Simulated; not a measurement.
# Layer-resolved density of states of Na/W(100)

The density of states of Na/W(100), projected onto the atoms of each layer (PBE, 6 × 6 k-points in the plane). Symbols along the top name the layers, the dashed line is the Fermi level. The brightest or darkest 1 % of values share one colour.

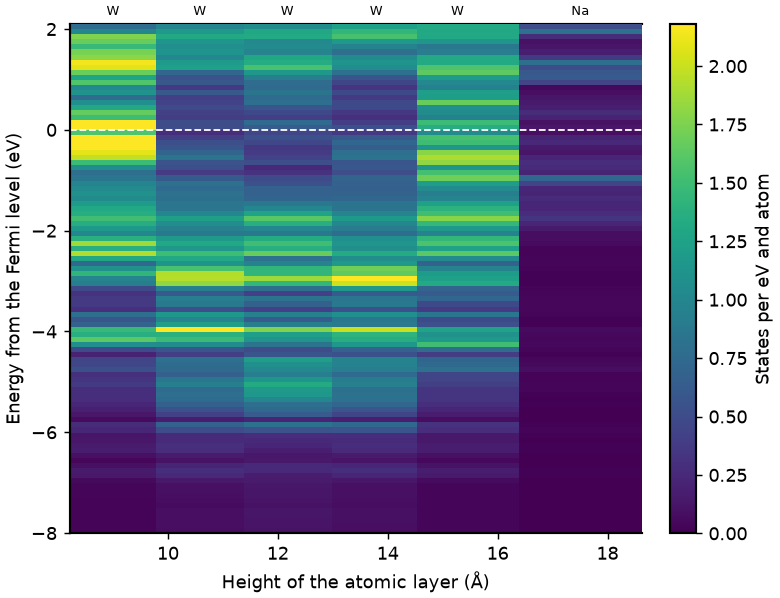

The filled Na states in this window gather around −1.0 eV: 64 % of them lie within 0.75 eV of it. Within 1 eV of the Fermi level the W layer at 9.0 Å has the most states, 1.57 per eV and atom, and the Na layer at 17.5 Å (one atom a cell, where full layers have four) the fewest, 0.21. There is one Na atom to 39.9 Å² of surface. Na sits on the upper face alone, in hollows; whether it would rather sit elsewhere isn't told here. The lower face is bare. Only some of the empty bands were computed, so the map stops below the last of them and may lack states near its top. Spin–orbit coupling is left out.

Measured cost: 12 min on 4 threads of Arm Neoverse V1, shared host (relaxation of atoms and DOS, PBE, NaW20, 21 atoms, k-mesh 6×6×1, cutoff 420 eV).
